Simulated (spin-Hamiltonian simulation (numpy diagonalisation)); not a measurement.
# Muon spin polarisation beside ¹H nuclei

Without an applied field, a muon's spin precesses in the fields of nearby nuclear moments. The curve is computed for a muon at rest with two ¹H nuclei on opposite sides, both 1.35 Å away, averaged over a powder.

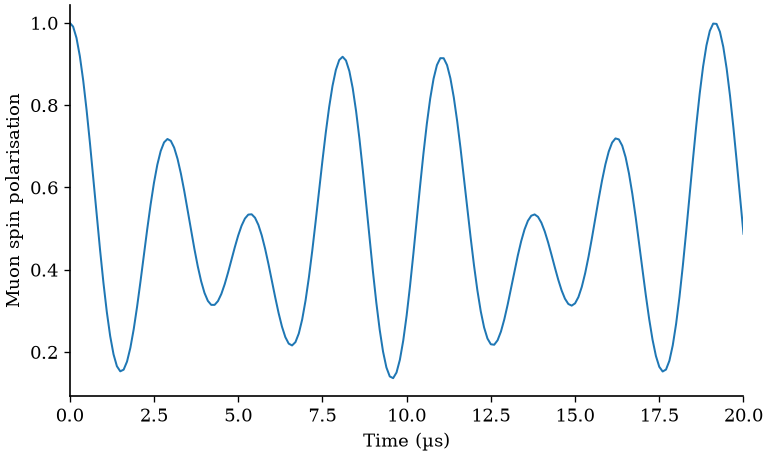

The polarisation first falls to 0.15 at 1.5 µs. The beat pattern contains several frequencies, the strongest near 0.37 and 0.26 MHz. They scale with the dipolar frequency (μ₀/4π) h γ_μ γ_n / r³, 0.154 MHz for the ¹H nuclei, and so with 1/r³: with all distances 1 % longer the oscillation would be about 3 % slower. For this arrangement of nuclei a share of 0.49 doesn't oscillate.
